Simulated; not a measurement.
# TiNbB4: a trial structure relaxed

Where does this trial cell of TiNbB4 go when cell and atoms are let free?

Method: DFT PBE, scalar-relativistic, plane waves, PAW.

### 1 The system as given

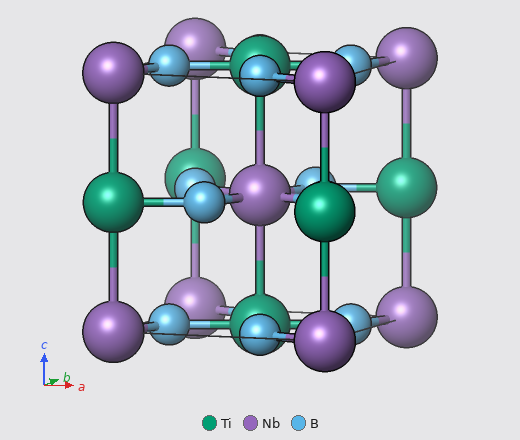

Start, viewed slightly off an axis; titanium teal, niobium purple, boron blue. Atoms on the faces are drawn again on the opposite ones. The cell drawn here is the conventional one.

Coordinates:

```cif
data_structure
_symmetry_space_group_name_H-M 'P 1'
_symmetry_Int_Tables_number 1
_cell_length_a 4.2635
_cell_length_b 4.2635
_cell_length_c 4.2635
_cell_angle_alpha 113.442
_cell_angle_beta 113.442
_cell_angle_gamma 101.791
_cell_volume 58.87
loop_
_atom_site_label
_atom_site_type_symbol
_atom_site_fract_x
_atom_site_fract_y
_atom_site_fract_z
_atom_site_occupancy
Ti1 Ti 0.50000 0.50000 0.00000 1
Nb1 Nb 0.00000 0.00000 0.00000 1
B1 B 0.12590 0.64463 0.77052 1
B2 B 0.87410 0.35537 0.22948 1
B3 B 0.64463 0.87410 0.51873 1
B4 B 0.35537 0.12590 0.48127 1
```

The cell is invented: random cell by space group and Wyckoff sites (I4/m, No. 87). Its size is a rough estimate.

### 2 A first look at the guess

Input file input.yaml:

```yaml
crystal:
  lattice:
    - [-2.33941418, 2.33941418, 2.68911381]
    - [2.33941418, -2.33941418, 2.68911381]
    - [2.33941418, 2.33941418, -2.68911381]
  atoms:
    - { symbol: Ti, position: [0.5, 0.5, 0.0] }
    - { symbol: Nb, position: [0.0, 0.0, 0.0] }
    - { symbol: B, position: [0.12589719, 0.64462682, 0.77052401] }
    - { symbol: B, position: [0.87410281, 0.35537318, 0.22947599] }
    - { symbol: B, position: [0.64462682, 0.87410281, 0.51872963] }
    - { symbol: B, position: [0.35537318, 0.12589719, 0.48127037] }
basis:
  ecutwfc: 420
kpoints:
  mp_grid: { grid: [6, 6, 6] }
hamiltonian:
  xc: pbe
scf:
  occupations: { method: gaussian, width: 0.1 }
  lower_state_search: "off"
output:
  forces: true
  stress: true
  eigenvalues: true
```

The run is started by

```sh
dft run input.yaml --threads 1 --pin off --max-ram 2560MiB --backend cpu --events-out ev --progress --plain --runs-dir out
```

Standard output, cut to the lines that bear on the results:

```text
[...]
SCF converged after 6 iterations
Free energy (F): -7657.281599 eV
[...]
E sigma→0 (E₀):  -7657.274421 eV
Entropy (-TS):   -0.014355 eV (-2.392 meV/atom)
Fermi energy:    13.855526 eV
[...]
--- Forces (eV/Å), atoms counted from 1 ---
  atom   1  Ti     0.00000000    -0.00000000     0.00000000
  atom   2  Nb    -0.00000000    -0.00000000    -0.00000000
  atom   3  B     -6.64092583    -3.59544550     0.00000000
  atom   4  B      6.64092583     3.59544550     0.00000000
  atom   5  B      3.59544550    -6.64092583     0.00000000
  atom   6  B     -3.59544550     6.64092583     0.00000000
[...]
--- Stress (GPa, compression-positive) ---
      114.304180       0.000000       0.000000
       -0.000000     114.304180       0.000000
        0.000000      -0.000000      17.137082
  P = ⅓ Tr σ = 81.9151 GPa (819.151 kbar)
--- Band table (eV; the first three rows and the last of 36) ---
  k-point 0: bands = ["-42.1093", "-39.8953", "-18.7824", "-18.7824", "-18.4322", "-17.0972", "-17.0972", "-15.5938", "2.5622", "6.3869", "7.2268", "9.7315", "9.7315", "10.5945", "11.7599", "12.3737", "12.6421", "12.6421", "13.5928", "13.9716", "15.6702", "15.6702", "16.3115", "16.6517", "16.9557"]
[...]
```

Wall time 2.6 s (1 thread of Arm Neoverse V2, shared host); peak memory 0.35 GiB.

The probe gives pressure 81.9 GPa, largest force 7.55 eV/Å, gap on this mesh none (metal). A guess like this is first relaxed loosely on the coarse mesh.

### 3 Coarse relaxation

Edit input.yaml of step 2 so:

```diff
@@ -25 +25,6 @@
   eigenvalues: true
+relax:
+  adjacent_minimum: "off"
+  f_tol: 0.04
+  max_steps: 70
+  cell: { stress_tol: 0.4 }
```

The run is started by

```sh
dft run input.yaml --threads 1 --pin off --max-ram 2560MiB --backend cpu --events-out ev --progress --plain --runs-dir out
```

Standard output:

```text
Warning: RAYON_NUM_THREADS=1 ignored (pool sized by the plan → 1); use --threads N
Engine: dft, aarch64-unknown-linux-gnu
Pseudopotentials: kind: paw
Pseudopotential: Ti, paw, valence charge 12, recommended cutoff 420 eV (normal), Ti.paw
Pseudopotential: Nb, paw, valence charge 13, recommended cutoff 420 eV (normal), Nb.paw
Pseudopotential: B, paw, valence charge 3, recommended cutoff 420 eV (normal), B.paw
Functional definition: PBE
  parameter kappa = 0.804
  parameter beta = 0.06672455060314922
  exchange = pbe_x(kappa = kappa, mu = beta*pi^2/3)
  correlation = pbe_c(beta = beta)
Crystal: 6 atoms, lattice volume = 58.869 Å³
Basis set: ecut = 420 eV, 1121 PW (Γ), exchange–correlation on 60×60×60 points (8 copies of the dense FFT grid, shifted against one another)
Bands: 25, of which v1, the nominal top of the filled ones, is band 19 counted from 1 (18 counted from 0)
Symmetry: 8 space group operations
Space group: I4/m (ITA 87), of the structure as read, at distance tolerance 3.9e-5 Å
k-points: 36 of 216
Non-local potential: Ti, projectors of the file, l = 0: 3, l = 1: 2, l = 2: 3, l = 3: 1
Non-local potential: Nb, projectors of the file, l = 0: 3, l = 1: 2, l = 2: 2, l = 3: 1
Non-local potential: B, projectors of the file, l = 0: 2, l = 1: 2, l = 2: 1
PAW form: soft (Blöchl's): semilocal exchange-correlation on the pseudo side does not see the compensation charge
PAW one-centre angular grid: Ti, 590 points (default); XC on 64 Gauss nodes
PAW one-centre angular grid: Nb, 590 points (default); XC on 64 Gauss nodes
PAW one-centre angular grid: B, 110 points (default); XC on 64 Gauss nodes
Initial density: superposition of atomic densities (neutral atoms: chi_scale 0, normalization atom), corrected by the library's trained network
Initial wavefunctions: pseudopotential atomic-orbital guess
Functional: x = pbe(κ = 0.804, μ = 0.2195149727645171), c = pbe(β = 0.06672455060314922)
SCF iter   1: F=—  HF=-7657.337410 eV  |F-HF|=—  |Δ(HF+E_count)|=         —  Δρ=2.17e-2  dr2=2.96e-1  ethr=1.77e-3  ⟨swp⟩=5.5  Hψ=4179  notcnv=0
preconditioner: auto → Kerker (q_TF=auto, 2.525 Å⁻¹)  [metal: Δε(μ)=0.096 eV  Ē_g=6.371 eV  σ=0.100 eV  W_gap=0.49  n_scr=14 (ndim 8)  ℏωp=22.2 eV  f_vac=0.000  D(μ)=2.81/eV (n_scr^D=18)]
SCF iter   2: F=—  HF=-7657.298062 eV  |F-HF|=—  |Δ(HF+E_count)|=   3.93e-2  Δρ=1.18e-2  dr2=8.83e-2  ethr=8.00e-4  ⟨swp⟩=2.0  Hψ=1275  notcnv=0  defer=20
SCF iter   3: F=—  HF=-7657.281606 eV  |F-HF|=—  |Δ(HF+E_count)|=   1.65e-2  Δρ=1.08e-3  dr2=4.34e-4  ethr=2.39e-4  ⟨swp⟩=2.1  Hψ=1248  notcnv=0  defer=20
SCF iter   4: F=—  HF=-7657.281600 eV  |F-HF|=—  |Δ(HF+E_count)|=   5.76e-6  Δρ=2.16e-4  dr2=2.04e-5  ethr=1.17e-6  ⟨swp⟩=2.8  Hψ=1553  notcnv=0  defer=20
SCF iter   5: F=—  HF=-7657.281598 eV  |F-HF|=—  |Δ(HF+E_count)|=   1.92e-6  Δρ=4.91e-5  dr2=1.57e-6  ethr=5.53e-8  ⟨swp⟩=2.4  Hψ=1292  notcnv=0  defer=42
SCF iter   6: F=-7657.281599 eV  HF=-7657.281599 eV  |F-HF|=7.53e-9  |Δ(HF+E_count)|=   1.43e-7  Δρ=1.15e-5  dr2=6.92e-8  ethr=2.70e-10  ⟨swp⟩=8.1  Hψ=4146  notcnv=0
SCF 1 converged in 6 iterations: F = -7657.281599 eV  dr2 = 6.92e-8
relax step   1: F+E_penalty+E_count = -7657.28159858 eV  Δ(F+E_penalty+E_count) = +0.000e0 eV  max|allowed force component| = 6.641e0 eV/Å  Δτ_max = 0.0000 Å  P = +81.915 GPa  Ω = 58.869 Å³  (6 SCF iters, dr2 threshold 1.00e-7 eV, accepted)
Crystal: 6 atoms, lattice volume = 67.670 Å³
Basis set: ecut = 420 eV, 1341 PW (Γ), exchange–correlation on 60×60×60 points (8 copies of the dense FFT grid, shifted against one another)
Initial density: handed on by an earlier stage of this run
Initial wavefunctions: those handed on with the density
iter 1 solved again at ethr=1.55e-3 eV; its pass at ethr=3.10e-3 eV (dr2=5.73e-1 eV) is discarded
SCF iter   1: F=—  HF=-7662.980699 eV  |F-HF|=—  |Δ(HF+E_count)|=         —  Δρ=2.56e-2  dr2=5.74e-1  ethr=1.55e-3  ⟨swp⟩=1.0  Hψ=5241  notcnv=0
preconditioner: auto → Kerker (q_TF=auto, 2.467 Å⁻¹)  [metal: Δε(μ)=0.017 eV  Ē_g=5.787 eV  σ=0.100 eV  W_gap=0.10  n_scr=14 (ndim 8)  ℏωp=20.7 eV  f_vac=0.000  D(μ)=4.22/eV (n_scr^D=42)]
SCF iter   2: F=—  HF=-7662.884631 eV  |F-HF|=—  |Δ(HF+E_count)|=   9.61e-2  Δρ=1.45e-2  dr2=1.83e-1  ethr=1.55e-3  ⟨swp⟩=2.0  Hψ=1105  notcnv=0
SCF iter   3: F=—  HF=-7662.832678 eV  |F-HF|=—  |Δ(HF+E_count)|=   5.20e-2  Δρ=1.85e-3  dr2=2.88e-3  ethr=4.95e-4  ⟨swp⟩=2.1  Hψ=1496  notcnv=0  defer=11
SCF iter   4: F=—  HF=-7662.832689 eV  |F-HF|=—  |Δ(HF+E_count)|=   1.17e-5  Δρ=6.27e-4  dr2=2.62e-4  ethr=7.78e-6  ⟨swp⟩=2.4  Hψ=1510  notcnv=0  defer=11
SCF iter   5: F=—  HF=-7662.832719 eV  |F-HF|=—  |Δ(HF+E_count)|=   2.93e-5  Δρ=1.18e-4  dr2=1.11e-5  ethr=7.07e-7  ⟨swp⟩=2.0  Hψ=1215  notcnv=0  defer=11
SCF iter   6: F=-7662.832720 eV  HF=-7662.832720 eV  |F-HF|=1.01e-7  |Δ(HF+E_count)|=   1.62e-6  Δρ=2.49e-5  dr2=3.14e-7  ethr=1.62e-9  ⟨swp⟩=6.9  Hψ=4669  notcnv=0
SCF 2 converged in 6 iterations: F = -7662.832720 eV  dr2 = 3.14e-7
relax step   2: F+E_penalty+E_count = -7662.83272032 eV  Δ(F+E_penalty+E_count) = -5.551e0 eV  max|allowed force component| = 4.201e0 eV/Å  Δτ_max = 0.0907 Å  P = +39.098 GPa  Ω = 67.670 Å³  energy of the carried Pulay correction = -8.921e-3 eV  (6 SCF iters, dr2 threshold 6.00e-7 eV, accepted)
Crystal: 6 atoms, lattice volume = 72.885 Å³
Basis set: ecut = 420 eV, 1441 PW (Γ), exchange–correlation on 60×60×60 points (8 copies of the dense FFT grid, shifted against one another)
SCF iter   1: F=—  HF=-7666.458829 eV  |F-HF|=—  |Δ(HF+E_count)|=         —  Δρ=5.72e-2  dr2=3.84e0  ethr=3.10e-3  ⟨swp⟩=6.4  Hψ=4276  notcnv=0
preconditioner: auto → Kerker (q_TF=auto, 2.437 Å⁻¹)  [metal: Δε(μ)=0.073 eV  Ē_g=5.633 eV  σ=0.100 eV  W_gap=0.36  n_scr=14 (ndim 8)  ℏωp=19.9 eV  f_vac=0.000  D(μ)=2.67/eV (n_scr^D=18)]
SCF iter   2: F=—  HF=-7665.891417 eV  |F-HF|=—  |Δ(HF+E_count)|=   5.67e-1  Δρ=3.10e-2  dr2=1.11e0  ethr=3.10e-3  ⟨swp⟩=2.0  Hψ=1363  notcnv=0  defer=32
SCF iter   3: F=—  HF=-7665.641895 eV  |F-HF|=—  |Δ(HF+E_count)|=   2.50e-1  Δρ=4.07e-3  dr2=1.75e-2  ethr=3.00e-3  ⟨swp⟩=2.1  Hψ=1403  notcnv=0  defer=33
SCF iter   4: F=—  HF=-7665.640912 eV  |F-HF|=—  |Δ(HF+E_count)|=   9.83e-4  Δρ=1.60e-3  dr2=3.70e-3  ethr=4.74e-5  ⟨swp⟩=2.0  Hψ=1379  notcnv=0  defer=36
SCF iter   5: F=—  HF=-7665.640389 eV  |F-HF|=—  |Δ(HF+E_count)|=   5.23e-4  Δρ=2.85e-4  dr2=8.57e-5  ethr=1.00e-5  ⟨swp⟩=2.1  Hψ=1084  notcnv=0  defer=36
SCF iter   6: F=—  HF=-7665.640387 eV  |F-HF|=—  |Δ(HF+E_count)|=   1.56e-6  Δρ=7.03e-5  dr2=4.95e-6  ethr=2.32e-7  ⟨swp⟩=2.0  Hψ=1201  notcnv=0  defer=36
SCF iter   7: F=-7665.640387 eV  HF=-7665.640387 eV  |F-HF|=1.90e-7  |Δ(HF+E_count)|=   1.57e-7  Δρ=1.97e-5  dr2=3.64e-7  ethr=1.62e-9  ⟨swp⟩=9.5  Hψ=4359  notcnv=0
SCF 3 converged in 7 iterations: F = -7665.640387 eV  dr2 = 3.64e-7
relax step   3: F+E_penalty+E_count = -7665.64038664 eV  Δ(F+E_penalty+E_count) = -2.808e0 eV  max|allowed force component| = 2.685e0 eV/Å  Δτ_max = 0.1563 Å  P = +25.119 GPa  Ω = 72.885 Å³  energy of the carried Pulay correction = -1.365e-2 eV  (7 SCF iters, dr2 threshold 6.00e-7 eV, accepted)
[... 11 lines left out ...]
relax step   4: F+E_penalty+E_count = -7666.96171445 eV  Δ(F+E_penalty+E_count) = -1.321e0 eV  max|allowed force component| = 8.476e-1 eV/Å  Δτ_max = 0.0446 Å  P = +6.322 GPa  Ω = 76.651 Å³  energy of the carried Pulay correction = -1.684e-2 eV  (7 SCF iters, dr2 threshold 6.00e-7 eV, accepted)
[... 11 lines left out ...]
relax step   5: F+E_penalty+E_count = -7667.20715166 eV  Δ(F+E_penalty+E_count) = -2.454e-1 eV  max|allowed force component| = 1.873e-1 eV/Å  Δτ_max = 0.0261 Å  P = +1.349 GPa  Ω = 77.323 Å³  energy of the carried Pulay correction = -1.739e-2 eV  (6 SCF iters, dr2 threshold 6.00e-7 eV, accepted)
[... 11 lines left out ...]
relax step   6: F+E_penalty+E_count = -7667.22883679 eV  Δ(F+E_penalty+E_count) = -2.169e-2 eV  max|allowed force component| = 1.083e-1 eV/Å  Δτ_max = 0.0321 Å  P = -0.820 GPa  Ω = 78.471 Å³  energy of the carried Pulay correction = -1.832e-2 eV  (6 SCF iters, dr2 threshold 6.00e-7 eV, accepted)
[... 10 lines left out ...]
relax step   7: F+E_penalty+E_count = -7667.23579466 eV  Δ(F+E_penalty+E_count) = -6.958e-3 eV  max|allowed force component| = 2.947e-2 eV/Å  Δτ_max = 0.0176 Å  P = -0.118 GPa  Ω = 77.840 Å³  energy of the carried Pulay correction = -1.781e-2 eV  (6 SCF iters, dr2 threshold 6.00e-7 eV, accepted)
[... 11 lines left out ...]
relax step   8: F+E_penalty+E_count = -7667.36187892 eV  Δ(F+E_penalty+E_count) = -1.261e-1 eV  max|allowed force component| = 4.572e-2 eV/Å  Δτ_max = 0.0000 Å  P = +1.665 GPa  Ω = 77.840 Å³  stress off target by 2.42e0 GPa  SCF on the basis re-selected at this cell (its energy is not comparable with the rows above)  (6 SCF iters)
[... 13 lines left out ...]
relax step   9: F+E_penalty+E_count = -7667.36964199 eV  Δ(F+E_penalty+E_count) = -7.763e-3 eV  max|allowed force component| = 1.418e-2 eV/Å  Δτ_max = 0.0058 Å  P = -0.006 GPa  Ω = 78.553 Å³  energy of the carried Pulay correction = -5.241e-4 eV  (6 SCF iters, dr2 threshold 6.00e-7 eV, accepted)
iter 1 solved again at ethr=2.26e-8 eV; its pass at ethr=3.10e-3 eV (dr2=8.38e-6 eV) is discarded
SCF iter   1: F=—  HF=-7667.370139 eV  |F-HF|=—  |Δ(HF+E_count)|=         —  Δρ=5.71e-5  dr2=9.67e-8  ethr=2.26e-8  ⟨swp⟩=3.9  Hψ=6258  notcnv=0
preconditioner: auto → Kerker (q_TF=auto, 2.407 Å⁻¹)  [metal: Δε(μ)=0.031 eV  Ē_g=5.055 eV  σ=0.100 eV  W_gap=0.17  n_scr=16 (ndim 8)  ℏωp=19.2 eV  f_vac=0.000  D(μ)=3.84/eV (n_scr^D=42)]
SCF iter   2: F=—  HF=-7667.370144 eV  |F-HF|=—  |Δ(HF+E_count)|=   4.55e-6  Δρ=2.93e-5  dr2=2.71e-8  ethr=2.61e-10  ⟨swp⟩=2.2  Hψ=1259  notcnv=0
iter 3 did not close the SCF: its close was put off for the readings that it lacked (scf_convergence_deferred on its scf_iter line)
SCF iter   3: F=-7667.370146 eV  HF=-7667.370146 eV  |F-HF|=1.85e-10  |Δ(HF+E_count)|=   2.57e-6  Δρ=9.10e-7  dr2=6.24e-10  ethr=7.33e-11  ⟨swp⟩=2.0  Hψ=1270  notcnv=0
iter 4 did not close the SCF: its close was put off for the readings that it lacked (scf_convergence_deferred on its scf_iter line)
SCF iter   4: F=-7667.370146 eV  HF=-7667.370146 eV  |F-HF|=5.46e-12  |Δ(HF+E_count)|=  4.83e-10  Δρ=2.54e-7  dr2=5.01e-11  ethr=1.69e-12  ⟨swp⟩=2.5  Hψ=1254  notcnv=0
iter 5 did not close the SCF: its close was put off for the readings that it lacked (scf_convergence_deferred on its scf_iter line)
SCF iter   5: F=-7667.370146 eV  HF=-7667.370146 eV  |F-HF|=3.64e-12  |Δ(HF+E_count)|=  7.28e-12  Δρ=1.10e-7  dr2=7.65e-12  ethr=1.00e-12  ⟨swp⟩=1.0  Hψ=900  notcnv=0
iter 6 did not close the SCF: its close was put off for the readings that it lacked (scf_convergence_deferred on its scf_iter line)
SCF iter   6: F=-7667.370146 eV  HF=-7667.370146 eV  |F-HF|=2.73e-12  |Δ(HF+E_count)|=  4.55e-12  Δρ=3.60e-8  dr2=1.47e-12  ethr=1.00e-12  ⟨swp⟩=1.0  Hψ=900  notcnv=0
SCF iter   7: F=-7667.370146 eV  HF=-7667.370146 eV  |F-HF|=9.09e-13  |Δ(HF+E_count)|=    0.00e0  Δρ=9.45e-9  dr2=1.32e-13  ethr=1.00e-12  ⟨swp⟩=1.5  Hψ=2185  notcnv=0
SCF 10 converged in 7 iterations: F = -7667.370146 eV  dr2 = 1.32e-13
relax step  10: F+E_penalty+E_count = -7667.37014632 eV  Δ(F+E_penalty+E_count) = -5.043e-4 eV  max|allowed force component| = 1.407e-2 eV/Å  Δτ_max = 0.0000 Å  P = -0.005 GPa  Ω = 78.553 Å³  stress off target by 9.30e-2 GPa  SCF on the basis re-selected at this cell (its energy is not comparable with the rows above)  (7 SCF iters)
basis re-selected at this cell: Δ(F+E_penalty+E_count) = -5.043e-4 eV, ΔP = +0.000 GPa vs the last step (what re-selecting the basis moved, of the pressure what is left beyond the Pulay correction that the steps carried, after the strain that the cell walked since its last selection, with what the two solves' SCF thresholds leave and, on support functions, any second-order correction that the steps lacked; it is no measure of the basis error at this ecutwfc). This SCF's stress stands 9.30e-2 GPa from its target on what of the cell is left free (relax.cell.stress_tol is 4.00e-1 GPa) and its largest allowed force component is 1.41e-2 eV/Å (relax.f_tol is 4.00e-2 eV/Å): within both
SCF converged after 7 iterations
Free energy (F): -7667.370146 eV
Harris-Foulkes:  -7667.370146 eV  (|F-HF|=9.09e-13)
Internal energy: -7667.350961 eV  (E = F + TS)
E sigma→0 (E₀):  -7667.360554 eV
Entropy (-TS):   -0.019185 eV (-3.198 meV/atom)
Fermi energy:    9.604269 eV
--- Per-component energies (eV) ---
  E_band       = -316.463938
  E_kinetic    = 841.290607
  E_local      = -2223.817867  (includes V_loc(G=0)·N_el)
  E_nonlocal   = 185.198639
  E_hartree    = 824.379118
  E_xc         = -393.489438
  E_vxc        = -476.745756  (∫ρ·V_xc dr)
  E_paw        = -4436.558856  (= ΣΔE_a)
  E_vpaw       = -291.147929  (= ΣTr[D̂ρ^β])
  E_aug_tail   = 0.000127  (compensation charges beyond the density's cutoff)
  E_ewald      = -2464.353290
  E_smearing   = -0.019185  (= −TS)
  E_closure    = 0.000000  (closes the sum)
  Σ components = -7667.370146   (vs F -7667.370146, Δ=0.00e0)
--- Forces (eV/Å), atoms counted from 1 ---
  atom   1  Ti     0.00000000     0.00000000     0.00000000
  atom   2  Nb     0.00000000    -0.00000000     0.00000000
  atom   3  B      0.00001997    -0.01407102     0.00000000
  atom   4  B     -0.00001997     0.01407102     0.00000000
  atom   5  B      0.01407102     0.00001997     0.00000000
  atom   6  B     -0.01407102    -0.00001997     0.00000000
  max |Σ_I F_I| component: 1.73e-18 eV/Å
--- Stress (GPa, compression-positive) ---
        0.038358       0.000000       0.000000
       -0.000000       0.038358       0.000000
        0.000000       0.000000      -0.093048
  P = ⅓ Tr σ = -0.0054 GPa (-0.054 kbar)
--- Band table (eV; the first three rows and the last of 36) ---
  k-point 0: bands = ["-46.5697", "-44.9528", "-23.2194", "-22.8821", "-22.8821", "-21.1154", "-21.1154", "-20.7336", "-0.7020", "3.5632", "6.0459", "7.1472", "7.2075", "7.3179", "7.3179", "7.8129", "7.8129", "7.9764", "8.4196", "8.8003", "8.8003", "10.5741", "11.6092", "12.1165", "13.4178"]
  k-point 1: bands = ["-46.5696", "-44.9528", "-23.2200", "-22.8836", "-22.8819", "-21.1164", "-21.1153", "-20.7337", "-0.4967", "3.6124", "5.3734", "6.1605", "6.7813", "6.9502", "7.5786", "7.6455", "8.0976", "8.4949", "8.6104", "9.2158", "9.7657", "11.4616", "11.8235", "12.3270", "13.1105"]
  k-point 2: bands = ["-46.5695", "-44.9528", "-23.2212", "-22.8868", "-22.8817", "-21.1182", "-21.1151", "-20.7339", "0.0228", "3.7112", "3.9864", "5.4950", "6.0433", "6.9107", "7.4234", "7.9706", "8.3076", "8.6165", "9.8815", "10.0310", "11.2725", "11.6259", "11.6727", "11.8637", "12.8889"]
  k-point 35: bands = ["-46.5692", "-44.9528", "-23.2242", "-22.8877", "-22.8877", "-21.1181", "-21.1181", "-20.7345", "0.4873", "2.8264", "5.0488", "5.0488", "5.6660", "7.5155", "7.5607", "8.6450", "8.6450", "8.7604", "9.1866", "9.4720", "10.8193", "10.8193", "11.1438", "11.5567", "13.1304"]
--- Relaxed structure (8 steps of the walk, 8 accepted, 2 SCFs on fresh bases) ---
  F+E_penalty+E_count = -7667.37014632 eV   max|allowed force component| = 1.407e-2 eV/Å   (the final SCF, on the basis selected at the relaxed cell)
  cell:  # Å, volume = 78.5533 Å³
    - [-2.7849302574945654, 2.7849302574945654, 2.5320696377756713]
    - [2.7849302574945654, -2.7849302574945654, 2.5320696377756713]
    - [2.7849302574945654, 2.7849302574945654, -2.5320696377756713]
  atoms:
    - { symbol: Ti, position: [0.5, 0.5, -3.3986354359707255e-19] }
    - { symbol: Nb, position: [-3.7076022937862044e-19, 3.089668578155092e-20, -3.3986354359706885e-19] }
    - { symbol: B, position: [0.1061639004524069, 0.5956425866208436, 0.7018064870732504] }
    - { symbol: B, position: [0.8938360995475931, 0.4043574133791563, 0.29819351292674945] }
    - { symbol: B, position: [0.5956425866208437, 0.8938360995475931, 0.4894786861684369] }
    - { symbol: B, position: [0.4043574133791564, 0.10616390045240695, 0.5105213138315634] }
```

Run time: 33 s. Hardware: 1 thread of Arm Neoverse V2, shared host; peak memory 0.39 GiB.

Step by step:

```csv
step,energy from step 1 (eV/cell),largest force component (eV/Å),pressure (GPa),volume (Å³)
1,0.0000,6.6409,81.92,58.87
2,-5.5511,4.2006,39.10,67.67
3,-8.3588,2.6851,25.12,72.89
4,-9.6801,0.8476,6.32,76.65
5,-9.9256,0.1873,1.35,77.32
6,-9.9472,0.1083,-0.82,78.47
7,-9.9542,0.0295,-0.12,77.84
8,-10.0803,0.0457,1.66,77.84
9,-10.0880,0.0142,-0.01,78.55
10,-10.0885,0.0141,-0.01,78.55
```

Step 1 is the start. Steps 8, 10 each repeat the geometry before them on a plane-wave basis chosen anew, so the energy can jump there without any move.

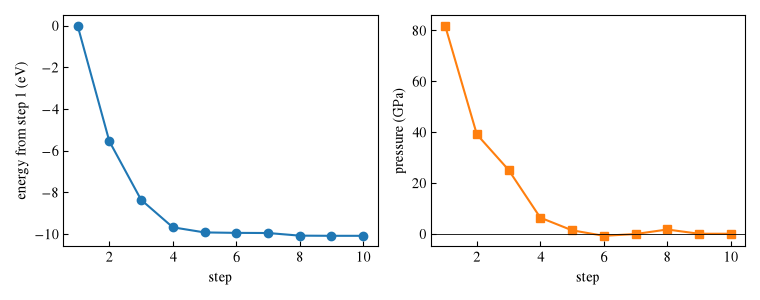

Energy and pressure along the relaxation.

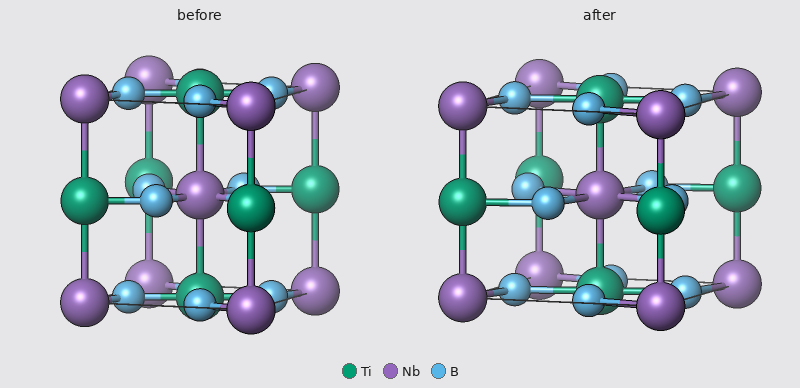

The structure before (left) and after (right) the relaxation, drawn at the same scale.

Lengths and angles in the start's conventional setting:

|  | before | after | change |
| --- | --- | --- | --- |
| a (Å) | 4.679 | 5.570 | +19.0 % |
| b (Å) | 4.679 | 5.570 | +19.0 % |
| c (Å) | 5.378 | 5.064 | -5.8 % |
| volume (Å³/atom) | 9.81 | 13.09 | +33.4 % |
| shortest distance (Å) | 1.764 | 1.592 | -9.8 % |
| space group (0.01 Å) | I4/m | I4/m | same |

The run keeps the 8 symmetry operations of the start, so it could not have lowered the symmetry.

(Continued in part 2 of 2.)
